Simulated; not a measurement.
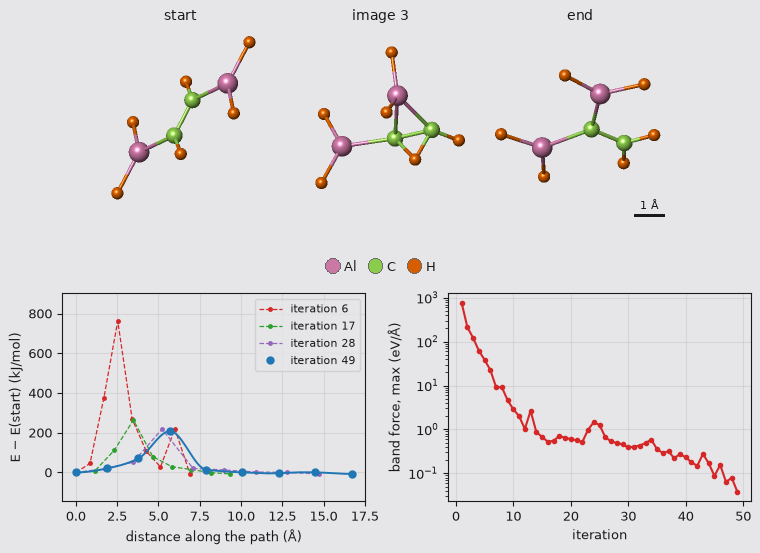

NEB run on C$_{2}$H$_{6}$Al$_{2}$. Images are numbered from 0 (start) to 8 (end). The plot follows the band through its iterations. Style: ball-and-stick. Shown from a free direction.

These are results of RKS r2SCANh-D4/def2-SVP, not measurements. Settings: 7 movable images; climbing image; force threshold 0.05 eV/Å; iteration limit 60; starting path through a guess of the saddle point.

Question: Did the band converge, and can the barrier be trusted?

Answer: The run is converged, with reservations. The band converged in 49 iterations. The largest component of the band force went from 760 to 0.037 eV/Å. The climbing image converged on the top of the path. Its vibrational analysis gives one imaginary mode (493i cm⁻¹), as a transition state must have. The first iteration put the highest image at 12488.7 kJ/mol. The energy climbs by 207.9 kJ/mol to image 3 and then falls by 215.3 kJ/mol, so the end point sits at −7.4 kJ/mol.

Cost: 18 min on 2 threads of Arm Neoverse V1, with other jobs on the host, peak memory 0.22 GiB.
